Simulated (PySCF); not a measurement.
# C₅H₁₁BOSi: what the fields show

```xyz
19

B    -0.1774    2.3025    0.5154
Si   -0.1167    0.5536   -0.3394
C     1.5648   -0.3712   -0.4191
C     2.2191   -0.4855    0.9537
C    -1.1598    0.2057   -1.9474
O    -2.0943   -0.6245   -1.2392
C    -1.5772   -0.6401    0.0328
C    -2.0878   -1.3205    1.0494
H     0.1098    2.4191    1.6423
H    -0.5248    3.2671   -0.0447
H     2.2427    0.1555   -1.0936
H     1.4246   -1.3717   -0.8313
H     2.4191    0.4989    1.3708
H     3.1631   -1.0241    0.8881
H     1.5690   -1.0203    1.6415
H    -1.6921    1.0490   -2.3928
H    -0.6999   -0.3704   -2.7532
H    -1.6326   -1.2700    2.0211
H    -2.9593   -1.9439    0.9382
```

Geometry: GFN2-xTB.

Level of theory: PySCF 2.14.0, PBE0/pcSseg-1, SCF density, gas phase, non-relativistic.

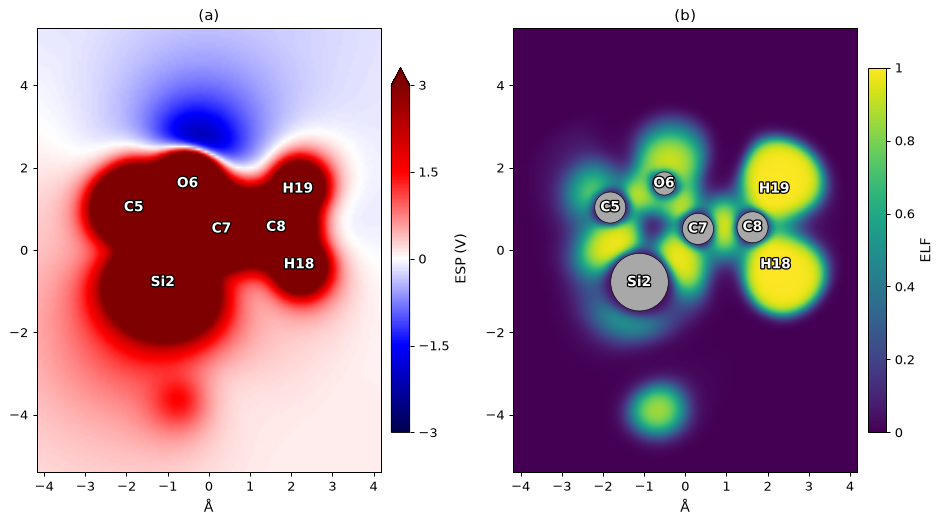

Figure 1. (a) molecular electrostatic potential; (b) electron localisation function on the plane of atoms C5, O6 and C7. Grey discs cover the atomic cores in the ELF map.

**Describe what can be read from this map.**

The section cuts through Si, C, O and H sites.
C–C (1.33 Å): the ELF peaks at about 0.95 between the atoms (a multiple bond).
C–O (1.37 Å): the ELF peaks at about 0.90 between the atoms (a shared but strongly polarised pair).
C–Si (1.95 Å): the ELF peaks at about 0.95 between the atoms: localised, covalent bonding.
C–H (1.07 Å): the ELF climbs to about 1 towards the hydrogen, as it does in any bond to H: an ordinary covalent bond to hydrogen.
C–O (1.44 Å): the ELF peaks at about 0.90 between the atoms (a polar covalent bond).
The ELF also peaks beside O6, away from the bonds: lone-pair regions.
In this plane, outside the dense part of the molecule, the potential is most negative (−2.0 V) near O6.

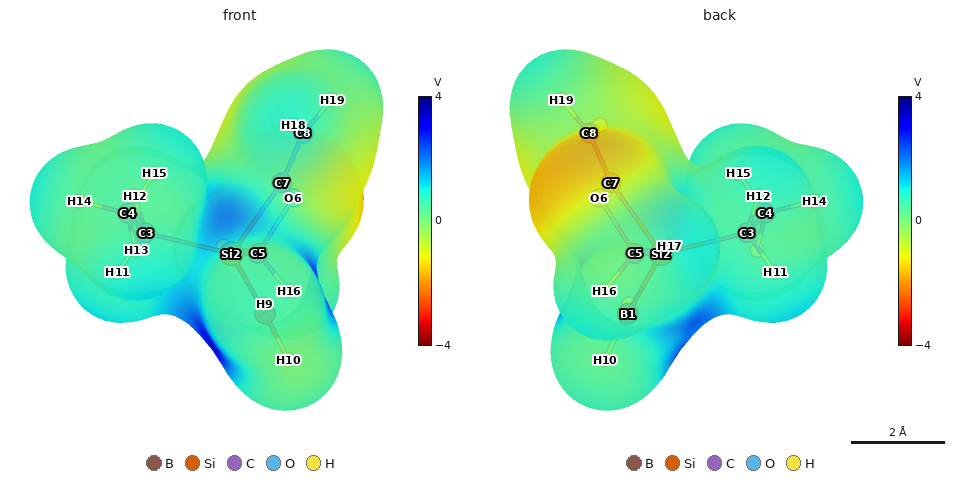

Figure 2. The electrostatic potential painted on the density surface at 0.004 e/bohr³, seen from the front and from behind; the colour scale runs from red (negative) to blue (positive).

**Which sites attract a positive test charge, and which a negative one?**

A positive charge is drawn to the negative regions and a negative charge to the positive ones. The most negative region (about −1.8 V) lies over O6, the most positive (about +3.1 V) over B1. O6 is a likely acceptor of a hydrogen bond.

Timing: the PBE0/pcSseg-1 NMR shielding run behind this (19 atoms in its input) took 81 s of wall time on one thread of Arm Neoverse N1, with a peak memory of 0.91 GiB. The host was shared with other jobs.
